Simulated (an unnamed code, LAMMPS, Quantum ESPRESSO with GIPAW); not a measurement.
# P4Ba4O14: from melt to NMR spectrum

Which local units give which NMR lines? A small periodic model is made and every site computed. The system is a phosphate glass of 22 atoms, P4Ba4O14.

## (1) Melt and quench

A glass has no crystal structure to start from, so one is made by melting and cooling.

2 P2O5 and 4 BaO are placed at random in a cube, melted at 2200 K and cooled at 10 K/ps under a pair potential with partial charges, then annealed from 600 K and put through a short minimisation. The parameters are a working set for making starting structures, not a validated force field for this composition.

File glass.data:

```
glass

22 atoms
3 atom types

0 7.1400 xlo xhi
0 7.1400 ylo yhi
0 7.1400 zlo zhi

Masses

1 30.974 # P
2 137.327 # Ba
3 15.999 # O

Atoms # charge

1 1 3.0000 3.1604 3.8812 6.4768
2 1 3.0000 0.7326 6.5104 4.4604
3 1 3.0000 6.1484 5.9587 2.6326
4 1 3.0000 4.2511 6.4322 3.6100
5 2 1.2000 2.1581 3.7283 2.7200
6 2 1.2000 1.1424 0.8799 5.8599
7 2 1.2000 1.5359 2.1507 4.0041
8 2 1.2000 5.8889 2.5864 3.1619
9 3 -1.2000 0.1855 6.4205 1.2063
10 3 -1.2000 3.1419 0.1226 6.5557
11 3 -1.2000 1.3918 4.2130 0.0250
12 3 -1.2000 1.9661 6.2814 1.8958
13 3 -1.2000 3.7257 1.0908 2.2400
14 3 -1.2000 6.1062 1.7393 6.7433
15 3 -1.2000 7.1014 3.4118 4.6769
16 3 -1.2000 5.1245 6.7936 0.7885
17 3 -1.2000 0.6352 0.8504 2.8812
18 3 -1.2000 6.2911 6.0551 5.9432
19 3 -1.2000 0.9300 2.1725 0.0462
20 3 -1.2000 4.9581 3.8704 0.2791
21 3 -1.2000 5.7923 0.8186 3.5308
22 3 -1.2000 0.1746 4.6638 1.9801
```

File in.glass:

```
units metal
atom_style charge
boundary p p p
read_data glass.data
pair_style hybrid/overlay coul/dsf 0.25 8.0 pedone 5.5
pair_coeff * * coul/dsf
pair_coeff 1 1 pedone 0 1 1 20 # P-P
pair_coeff 1 2 pedone 0 1 1 20 # P-Ba
pair_coeff 1 3 pedone 0.831326 2.585833 1.80079 1 # P-O
pair_coeff 2 2 pedone 0 1 1 20 # Ba-Ba
pair_coeff 2 3 pedone 0.065011 1.547596 3.39341 5 # Ba-O
pair_coeff 3 3 pedone 0.042395 1.379316 3.618701 22 # O-O
neigh_modify every 1 delay 0 check yes one 4000
minimize 1e-6 1e-6 300 3000
reset_timestep 0
timestep 0.001
velocity all create 2200 1043 mom yes rot yes
thermo_style custom step temp pe press vol density
thermo 5000
fix 1 all nvt temp 2200 2200 0.1
run 20000
unfix 1
timestep 0.002
thermo 7916
dump 1 all custom 19000 quench.dump id type xs ys zs
dump_modify 1 sort id
fix 2 all nvt temp 2200 300 0.1
run 95000
unfix 2
undump 1
thermo 2500
fix 3 all npt temp 600 300 0.1 iso 1.0 1.0 1.0
run 15000
unfix 3
fix 4 all box/relax iso 0.0
minimize 1e-10 1e-8 2000 20000
write_dump all custom final.dump id type xs ys zs modify sort id
```

On the command line:

```bash
$ lmp -in in.glass -log none -nocite
```

Numbers of over 12 decimals in the logs are rounded to 6 here.

Log:

```text
LAMMPS
  orthogonal box = (0 0 0) to (7.14 7.14 7.14)
  22 atoms
   Step          Temp          E_pair         E_mol          TotEng         Press
         0   0             -149.42821      0             -149.42821      296096.79
        98   0             -376.21795      0             -376.21795      3210.3228
98 steps with 22 atoms
Minimization stats:
  Stopping criterion = linesearch alpha is zero
  Energy initial, next-to-last, final =
     -149.428211213532   -376.21795203058   -376.21795203058
   Step          Temp          PotEng         Press          Volume        Density
         0   2200          -376.21795      20734.235      363.99434      4.0929727
      5000   2454.112      -370.62605      544.98863      363.99434      4.0929727
     10000   2030.8312     -370.0098       20421.327      363.99434      4.0929727
     15000   2302.3916     -371.47724      30136.626      363.99434      4.0929727
     20000   2428.0529     -370.61069     -24698.018      363.99434      4.0929727
20000 steps with 22 atoms
   Step          Temp          PotEng         Press          Volume        Density
     20000   2428.0529     -370.61069     -24698.018      363.99434      4.0929727
     23748   1672.8091     -371.33215      52868.079      363.99434      4.0929727
     31664   1953.6933     -370.32106     -58204.603      363.99434      4.0929727
     39580   1935.4019     -370.41533      28875.533      363.99434      4.0929727
     47496   1242.2788     -373.1494       10568.248      363.99434      4.0929727
     55412   1593.6456     -371.3795       87561.167      363.99434      4.0929727
     63328   1591.3467     -372.64635     -17833.712      363.99434      4.0929727
     71244   1292.2832     -373.46683     -8294.2905      363.99434      4.0929727
     79160   1049.2374     -374.18441      2082.7925      363.99434      4.0929727
     87076   994.80868     -373.73579      50112.586      363.99434      4.0929727
     94992   628.62205     -375.11016     -14901.607      363.99434      4.0929727
    102908   590.96806     -375.11092     -25325.728      363.99434      4.0929727
    110824   415.54764     -375.44192      20144.12       363.99434      4.0929727
    115000   275.02892     -376.21655      10935.196      363.99434      4.0929727
95000 steps with 22 atoms
   Step          Temp          PotEng         Press          Volume        Density
    115000   275.02892     -376.21655      10935.196      363.99434      4.0929727
    117500   660.62358     -375.43774      13743.856      360.85404      4.1285915
    120000   497.3178      -375.10858      12347.274      371.13872      4.0141834
    122500   390.35626     -375.42275     -1650.115       363.49063      4.0986446
    125000   516.24006     -375.57758     -22983.072      368.56695      4.0421935
    127500   353.26535     -375.73223      10441.518      352.52097      4.2261852
    130000   288.62353     -376.14951     -20496.725      359.79239      4.1407739
15000 steps with 22 atoms
WARNING: Energy due to 1 extra global DOFs will be included in minimizer energies
   Step          Temp          PotEng         Press          Volume        Density
    130000   288.62353     -376.14951     -20496.725      359.79239      4.1407739
    130154   288.62353     -376.72496      2362.4348      351.92335      4.2333619
154 steps with 22 atoms
Minimization stats:
  Stopping criterion = energy tolerance
  Energy initial, next-to-last, final =
     -376.149514865872  -376.724963054413  -376.724963086544
```

## (2) Relaxation by DFT

NMR parameters follow bond lengths and angles closely, so the start is relaxed by DFT first. Cell and atoms are free.

This step: DFT, PBE, plane waves, PAW, scalar-relativistic, relaxation; PAW set soft_1 (unnamed code).

File input.yaml:

```yaml
crystal:
  lattice:
    - [7.0601841353, 0.0, 0.0]
    - [0.0, 7.0601841353, 0.0]
    - [0.0, 0.0, 7.0601841353]
  atoms:
    - { symbol: P, position: [0.80442, 0.430849, 0.093109] }
    - { symbol: P, position: [0.056962, 0.940271, 0.770646] }
    - { symbol: P, position: [0.163307, 0.92242, 0.197178] }
    - { symbol: P, position: [0.623525, 0.927054, 0.682289] }
    - { symbol: Ba, position: [0.827334, 0.419637, 0.591939] }
    - { symbol: Ba, position: [0.648195, 0.906558, 0.204107] }
    - { symbol: Ba, position: [0.319056, 0.415702, 0.443494] }
    - { symbol: Ba, position: [0.303237, 0.401344, 0.970727] }
    - { symbol: O, position: [0.270027, 0.737561, 0.208345] }
    - { symbol: O, position: [0.582714, 0.101402, 0.563335] }
    - { symbol: O, position: [0.629888, 0.44281, 0.216259] }
    - { symbol: O, position: [0.508882, 0.927751, 0.860716] }
    - { symbol: O, position: [0.596645, 0.744351, 0.571872] }
    - { symbol: O, position: [0.822551, 0.609219, 0.976366] }
    - { symbol: O, position: [0.144445, 0.759621, 0.697042] }
    - { symbol: O, position: [0.294011, 0.090176, 0.219735] }
    - { symbol: O, position: [0.133003, 0.132438, 0.708902] }
    - { symbol: O, position: [0.081071, 0.938846, 0.99133] }
    - { symbol: O, position: [0.780971, 0.270264, 0.953992] }
    - { symbol: O, position: [0.976501, 0.404236, 0.217978] }
    - { symbol: O, position: [0.841005, 0.936407, 0.726939] }
    - { symbol: O, position: [0.998852, 0.930622, 0.332132] }
  symmetry: { detect: false }
kpoints:
  mp_grid: { grid: [2, 2, 2] }
scf:
  occupations: { method: fermi_dirac, width: 0.05 }
hamiltonian:
  xc: pbe
  pseudopotentials: { kind: paw, paw: { folder: soft_1 } }
output:
  forces: true
  stress: true
relax:
  f_tol: 0.04
  max_steps: 160
  escape_saddle: false
  cell: { stress_tol: 0.4, fix: [] }
```

On the command line:

```bash
$ dft run input.yaml --threads 4 --pin off --max-ram 14336MiB --backend cpu --events-out ev --progress --plain --runs-dir out
```

Log:

```text
Engine: dft, aarch64-unknown-linux-gnu
Pseudopotentials: kind: paw
Pseudopotential: P, paw, valence charge 5, recommended cutoff 420 eV (normal), soft_1/P.paw
Pseudopotential: Ba, paw, valence charge 10, recommended cutoff 420 eV (normal), soft_1/Ba.paw
Pseudopotential: O, paw, valence charge 6, recommended cutoff 420 eV (normal), soft_1/O.paw
Functional definition: PBE
  parameter kappa = 0.804
  parameter beta = 0.066725
  exchange = pbe_x(kappa = kappa, mu = beta*pi^2/3)
  correlation = pbe_c(beta = beta)
Crystal: 22 atoms, lattice volume = 351.923 Å³
Basis set: ecut = 420 eV, 6931 PW (Γ), exchange–correlation on 96×96×96 points (8 copies of the dense FFT grid, shifted against one another)
Bands: 94, of which v1, the nominal top of the filled ones, is band 72 counted from 1 (71 counted from 0)
Symmetry: 1 space group operations
k-points: 8
Non-local potential: P, projectors of the file, l = 0: 2, l = 1: 2, l = 2: 1
Non-local potential: Ba, projectors of the file, l = 0: 3, l = 1: 2, l = 2: 2, l = 3: 2
Non-local potential: O, projectors of the file, l = 0: 2, l = 1: 2, l = 2: 1
PAW form: soft (Blöchl's): semilocal exchange-correlation on the pseudo side does not see the compensation charge
PAW one-centre angular grid: P, 110 points (default); XC on 64 Gauss nodes
PAW one-centre angular grid: Ba, 194 points (default); XC on 64 Gauss nodes
PAW one-centre angular grid: O, 110 points (default); XC on 64 Gauss nodes
Initial density: superposition of atomic densities (chi_scale 0.1, normalization cell, long waves kept (reshape's long-wave potential 0.36 eV rms))
Initial wavefunctions: pseudopotential atomic-orbital guess
Functional: x = pbe(κ = 0.804, μ = 0.219515), c = pbe(β = 0.066725)
SCF iter   1: F=—  HF=-34798.724538 eV  |F-HF|=—  |Δ(HF+E_count)|=         —  Δρ=7.74e-2  dr2=7.33e1  ethr=3.10e-3  ⟨swp⟩=17.1  Hψ=5872  notcnv=0  defer=76
preconditioner: auto → Kerker (q_TF=auto, 2.351 Å⁻¹)  [metal: Δε(μ)=0.055 eV  Ē_g=11.863 eV  σ=0.050 eV  W_gap=0.27  n_scr=80 (ndim 8)  ℏωp=23.1 eV  f_vac=0.000  D(μ)=9.73/eV (n_scr^D=80)]
SCF iter   2: F=—  HF=-34791.408588 eV  |F-HF|=—  |Δ(HF+E_count)|=    7.32e0  Δρ=4.17e-2  dr2=2.21e1  ethr=3.10e-3  ⟨swp⟩=3.5  Hψ=1569  notcnv=0  defer=101
SCF iter   3: F=—  HF=-34787.277364 eV  |F-HF|=—  |Δ(HF+E_count)|=    4.13e0  Δρ=1.79e-2  dr2=4.18e0  ethr=3.10e-3  ⟨swp⟩=4.8  Hψ=1406  notcnv=0  defer=101
SCF iter   4: F=—  HF=-34786.472111 eV  |F-HF|=—  |Δ(HF+E_count)|=   8.05e-1  Δρ=1.15e-2  dr2=1.47e0  ethr=2.90e-3  ⟨swp⟩=3.4  Hψ=1217  notcnv=0  defer=113
SCF iter   5: F=—  HF=-34786.233910 eV  |F-HF|=—  |Δ(HF+E_count)|=   2.38e-1  Δρ=9.10e-3  dr2=7.67e-1  ethr=1.02e-3  ⟨swp⟩=3.4  Hψ=1113  notcnv=0  defer=113
SCF iter   6: F=—  HF=-34786.058653 eV  |F-HF|=—  |Δ(HF+E_count)|=   1.75e-1  Δρ=4.38e-3  dr2=2.33e-1  ethr=5.32e-4  ⟨swp⟩=3.9  Hψ=1350  notcnv=0  defer=119
SCF iter   7: F=—  HF=-34786.008277 eV  |F-HF|=—  |Δ(HF+E_count)|=   5.04e-2  Δρ=1.94e-3  dr2=6.25e-2  ethr=1.62e-4  ⟨swp⟩=4.0  Hψ=1276  notcnv=0  defer=120
SCF iter   8: F=—  HF=-34785.993478 eV  |F-HF|=—  |Δ(HF+E_count)|=   1.48e-2  Δρ=1.57e-3  dr2=1.56e-2  ethr=4.34e-5  ⟨swp⟩=3.8  Hψ=1275  notcnv=0  defer=123
SCF iter   9: F=—  HF=-34785.990491 eV  |F-HF|=—  |Δ(HF+E_count)|=   2.99e-3  Δρ=7.38e-4  dr2=3.26e-3  ethr=1.09e-5  ⟨swp⟩=3.1  Hψ=1136  notcnv=0  defer=123
SCF iter  10: F=—  HF=-34785.990004 eV  |F-HF|=—  |Δ(HF+E_count)|=   4.86e-4  Δρ=3.61e-4  dr2=8.62e-4  ethr=2.27e-6  ⟨swp⟩=3.0  Hψ=1240  notcnv=0  defer=122
SCF iter  11: F=—  HF=-34785.989935 eV  |F-HF|=—  |Δ(HF+E_count)|=   6.91e-5  Δρ=1.19e-4  dr2=2.28e-4  ethr=5.99e-7  ⟨swp⟩=2.0  Hψ=1136  notcnv=0  defer=122
SCF iter  12: F=—  HF=-34785.989895 eV  |F-HF|=—  |Δ(HF+E_count)|=   4.01e-5  Δρ=7.46e-5  dr2=4.62e-5  ethr=1.58e-7  ⟨swp⟩=2.0  Hψ=1020  notcnv=0  defer=122
[...]
SCF converged after 6 iterations
Free energy (F): -34790.402448 eV
Harris-Foulkes:  -34790.402448 eV  (|F-HF|=9.17e-10)
Internal energy: -34790.402448 eV  (E = F + TS)
E sigma→0 (E₀):  -34790.402448 eV
Fermi energy:    5.704271 eV
--- Per-component energies (eV) ---
  E_band       = -716.654019
  E_kinetic    = 3333.244638
  E_local      = -10385.838914  (includes V_loc(G=0)·N_el)
  E_nonlocal   = 1222.308632
  E_hartree    = 3989.321432
  E_xc         = -2103.145811
  E_vxc        = -2056.242900  (∫ρ·V_xc dr)
  E_paw        = -25294.043349  (= ΣΔE_a)
  E_vpaw       = -808.777652  (= ΣTr[D̂ρ^β])
  E_aug_tail   = 0.010854  (compensation charges beyond the density's cutoff)
  E_ewald      = -5552.259930
  E_smearing   = -0.000000  (= −TS)
  E_closure    = 0.000000  (closes the sum)
  Σ components = -34790.402448   (vs F -34790.402448, Δ=0.00e0)
--- Forces (eV/Å), atoms counted from 1 ---
  atom   1  P     -0.02421264    -0.02627942     0.01197795
  atom   2  P      0.03343095    -0.00021326     0.03000269
  atom   3  P     -0.01940771     0.03629301     0.00241802
  atom   4  P     -0.02728324     0.01876531    -0.00729858
  atom   5  Ba    -0.00736567    -0.00935955    -0.00121432
  atom   6  Ba    -0.00827948    -0.00393224    -0.00748538
  atom   7  Ba    -0.00252665     0.00025161    -0.00489232
  atom   8  Ba     0.00430757    -0.00297355    -0.00838519
  atom   9  O      0.00383742    -0.00479477     0.00733307
  atom  10  O      0.00444584     0.00417912    -0.00281646
  atom  11  O     -0.00088746     0.01414528    -0.00653948
  atom  12  O      0.01184861    -0.01393874    -0.00166447
  atom  13  O     -0.00312215    -0.00570059     0.00264927
  atom  14  O      0.01188324     0.00411180     0.00114566
[...]
atom  18  O      0.00495736    -0.00681113    -0.01360532
  atom  19  O      0.00958641     0.01043032     0.00569475
  atom  20  O      0.00873667     0.00974923     0.00030062
  atom  21  O      0.01203171    -0.01078476     0.00018510
  atom  22  O     -0.00186458    -0.00895320     0.00058840
  max |Σ_I F_I| component: 1.80e-5 eV/Å
--- Stress (GPa, compression-positive) ---
        0.368254       0.056386      -0.058632
        0.056385      -0.069062      -0.021439
       -0.058633      -0.021441      -0.028279
  P = ⅓ Tr σ = 0.0903 GPa (0.903 kbar)
--- Relaxed structure (97 steps of the walk, 80 accepted, 3 SCFs on fresh bases) ---
  F+E_penalty+E_count = -34790.40244824 eV   max|allowed force component| = 3.629e-2 eV/Å   (the final SCF, on the basis selected at the relaxed cell)
  cell:  # Å, volume = 426.6315 Å³
    - [8.180156, 0.021764, -0.907643]
    - [0.021764, 7.146749, -0.406943]
    - [-0.907643, -0.406943, 7.421312]
  atoms:
    - { symbol: P, position: [0.702972, 0.447821, 0.306263] }
    - { symbol: P, position: [0.023823, 1.000675, 0.691128] }
    - { symbol: P, position: [0.243308, 0.744061, -0.069454] }
    - { symbol: P, position: [0.660950, 0.982612, 0.722212] }
    - { symbol: Ba, position: [0.858414, 0.487548, 0.855718] }
    - { symbol: Ba, position: [0.681521, 0.888355, 0.235258] }
    - { symbol: Ba, position: [0.286542, 0.683177, 0.428713] }
    - { symbol: Ba, position: [0.390160, 0.292898, 0.966151] }
    - { symbol: O, position: [0.317034, 0.624901, -0.214504] }
    - { symbol: O, position: [0.637892, 0.185937, 0.799482] }
    - { symbol: O, position: [0.526296, 0.547098, 0.265578] }
    - { symbol: O, position: [0.704621, 0.846027, 0.868095] }
    - { symbol: O, position: [0.526090, 0.916605, 0.549716] }
    - { symbol: O, position: [0.811570, 0.545172, 1.195180] }
    - { symbol: O, position: [0.092576, 0.959241, 0.521008] }
    - { symbol: O, position: [0.349885, -0.087986, 0.036291] }
    - { symbol: O, position: [0.074077, 0.184264, 0.812535] }
    - { symbol: O, position: [0.063485, 0.827426, 0.816996] }
    - { symbol: O, position: [0.665884, 0.239566, 1.224392] }
    - { symbol: O, position: [0.785053, 0.473170, 0.512284] }
    - { symbol: O, position: [0.825326, 0.985220, 0.622513] }
    - { symbol: O, position: [1.179124, 0.615752, 0.052876] }
```

Wall time 7.3 min (4 threads of Arm Neoverse V1, shared host); peak memory 1.3 GiB; 28 min of CPU time.

Relaxation path (22 of 100):

```csv
step,energy less that of the first step (eV),largest force component (eV/Å),pressure (GPa),volume (Å³)
1,0.0000,3.4190,3.13,351.92
6,-2.5912,0.2958,-0.57,339.49
10,-2.8823,0.6101,-0.02,340.25
15,-3.0203,0.1323,-0.02,345.76
20,-3.0503,0.1511,0.07,349.84
25,-3.1227,0.1943,-0.10,371.51
29,-3.2116,0.1560,-0.09,376.44
34,-3.2381,0.1320,0.07,377.20
39,-3.2471,0.0782,-0.14,377.54
43,-3.2517,0.2762,0.08,380.78
48,-3.2808,0.1650,0.00,382.45
53,-3.5840,0.4665,-0.02,379.39
58,-3.8009,0.1252,0.05,382.00
62,-3.8204,0.0933,0.09,381.48
67,-4.1285,0.1690,-0.07,391.45
72,-4.1652,0.2465,-0.29,400.35
76,-4.2020,0.1448,-0.20,403.04
81,-4.2266,0.0630,0.00,403.56
86,-4.3201,0.0766,-0.04,411.84
91,-4.3014,0.5175,-0.30,424.07
95,-4.3205,0.1189,-0.04,427.51
100*,-4.4126,0.0363,0.09,426.63
```

Relaxation steps marked * repeat the geometry before them on a plane-wave basis chosen anew for their cell, so energy and pressure can jump there. Other such steps can lie between the rows shown. Relaxation steps 10, 16, 21, 28, 33, 35, 43, 47 and 9 more were tried and not accepted.

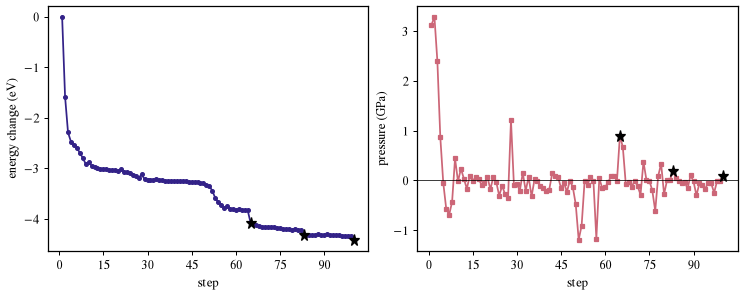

Energy and pressure along the relaxation. Stars mark steps on a basis chosen anew.

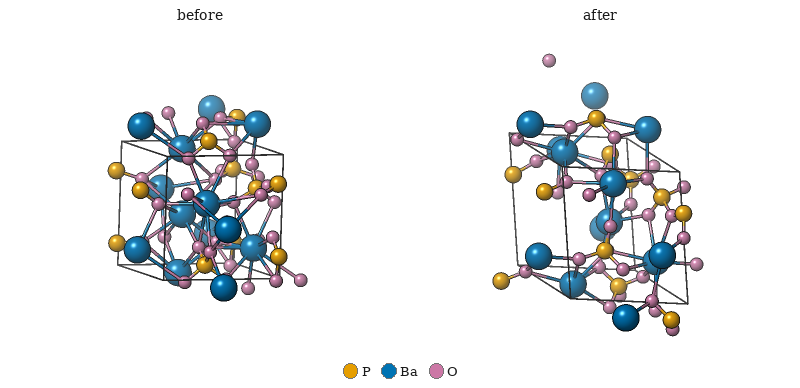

The structure before and after the relaxation, drawn at the same scale. Bonds to atoms that aren't drawn are left out.

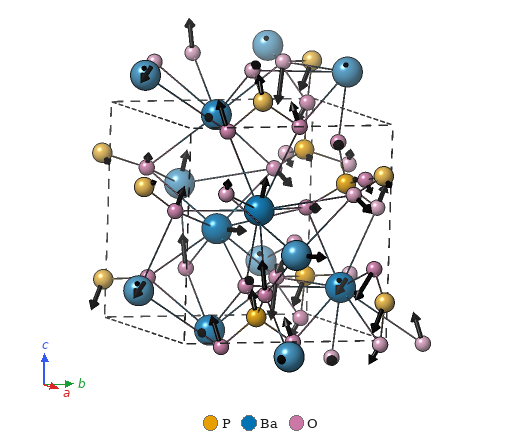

Displacements in the relaxation, scaled, measured against the changing cell; the longest in the cell stands for 3.46 Å. Some periodic images of atoms are drawn too.

```csv
cell as run,before,after,change
a (Å),7.060,8.230,+16.6 %
b (Å),7.060,7.158,+1.4 %
c (Å),7.060,7.488,+6.1 %
α (°),90.00,96.37,+7.1 %
β (°),90.00,103.29,+14.8 %
γ (°),90.00,89.32,-0.8 %
volume (Å³/atom),16.00,19.39,+21.2 %
```

The atoms that moved most (Å, as changes of fractional coordinates times the final cell):

```csv
atom,dx,dy,dz,length
O22,1.721,-2.133,-2.108,3.458
O9,0.766,-0.632,-3.135,3.288
O20,-1.832,0.369,2.330,2.987
P3,0.893,-1.164,-1.979,2.463
O19,-1.188,-0.332,2.124,2.456
O15,-0.260,1.497,-1.341,2.026
P1,-1.023,0.032,1.667,1.956
Ba7,-0.247,1.917,-0.189,1.942
```

Final coordinates:

```
P Ba O
1.0
     8.18016    0.02176   -0.90764
     0.02176    7.14675   -0.40694
    -0.90764   -0.40694    7.42131
P Ba O
4 4 14
Cartesian
  5.4822 3.0911 1.4526
  -0.4106 6.8708 4.7002
  2.0695 5.3512 -1.0391
  4.7726 6.7430 4.3600
  6.2559 3.1548 5.3730
  5.3808 6.2679 0.7658
  1.9697 4.7143 2.6435
  2.3210 1.7086 6.6968
  2.8017 4.5602 -2.1340
  4.4965 1.0174 5.2786
  4.0760 3.8134 1.2706
  4.9944 5.7084 5.4586
  3.8245 6.3385 3.2291
  5.5658 3.4275 7.9113
  0.3053 6.6454 3.3922
  2.8273 -0.6360 -0.0124
  -0.1275 0.9878 5.8879
  -0.2042 5.5823 5.6688
  4.3409 1.2284 8.3847
  5.9672 3.1902 2.8967
  6.2077 6.8058 3.4698
  9.6108 4.4048 -0.9284
```

(Continued in part 2 of 3.)

[Banner, clock, file and message-heading lines were taken out of the pw.x and gipaw.x logs.]

[Logs are printed without paths, hosts, clocks, repeated set-up lines and the standing remarks that a program may print on its own settings, such as how far it seeks lower states.]

[Hosts, paths, dates, database ids (printed as entryN), source tags and the programs' standing remarks are cut or masked in the printed files.]

[Where a shifted k mesh is named, it is that of the shielding runs; field gradients and relaxations by the unnamed code can have run on the unshifted mesh.]

[This study's Quantum ESPRESSO runs used a patched development version (8.0dev).]
